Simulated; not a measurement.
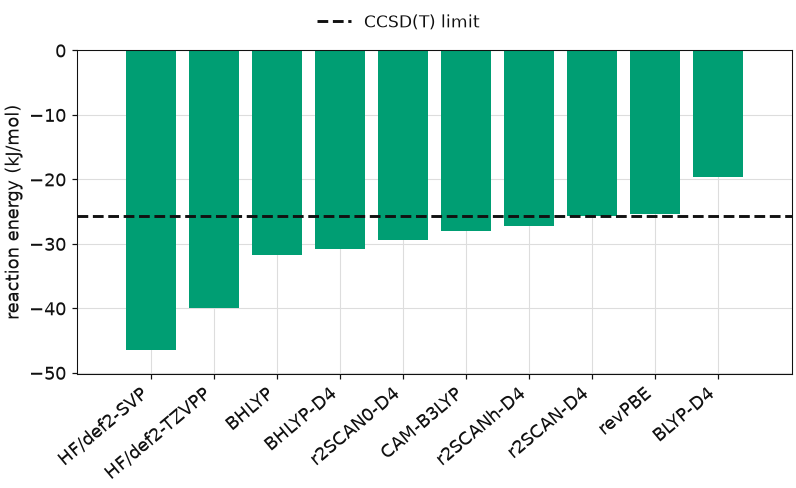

Electronic reaction energy of CH₇BO₂Si (BOCO[SiH3]) + CdNH₃O ([NH2][Cd][OH]) → CdSiNH₅O ([NH2][Cd][O][SiH3]) + CH₅BO₂ (BOCO) (SMILES in brackets) at several levels (functionals in def2-TZVPP unless a basis is named), isolated molecules at PBE0-D4 triple-zeta geometries, minima by their frequencies, no zero-point or thermal terms. The line is frozen-core CCSD(T) at the basis limit (MP2 extrapolated from triple and quadruple zeta, plus CCSD(T) less MP2 in a smaller set). No dispersion term is added to BHLYP, CAM-B3LYP and revPBE. The distance of HF/def2-SVP to the limit includes basis error. Core potentials past Kr. The limit lies 4.7 kJ/mol from CCSD(T)/def2-TZVPP, so the line itself is uncertain by a part of that.

### What do zero-point energy and temperature add?

Zero-point change 2.2 kJ/mol; at 298.15 K and 1 bar the CCSD(T) limit plus thermal terms gives an enthalpy of reaction of −23.2 and a free energy of −28.2 kJ/mol (harmonic PBE0-D4 modes, ideal gas).

### Which level comes closest to the line (CCSD(T) limit), and which misses most?

Closest r2SCAN-D4 (−25.6 kJ/mol), against −25.7 kJ/mol; farthest HF/def2-SVP (−46.5 kJ/mol).

Note: outer-core shells are correlated without core-valence functions, which makes the correlated values less sure; one conformer of each flexible molecule.
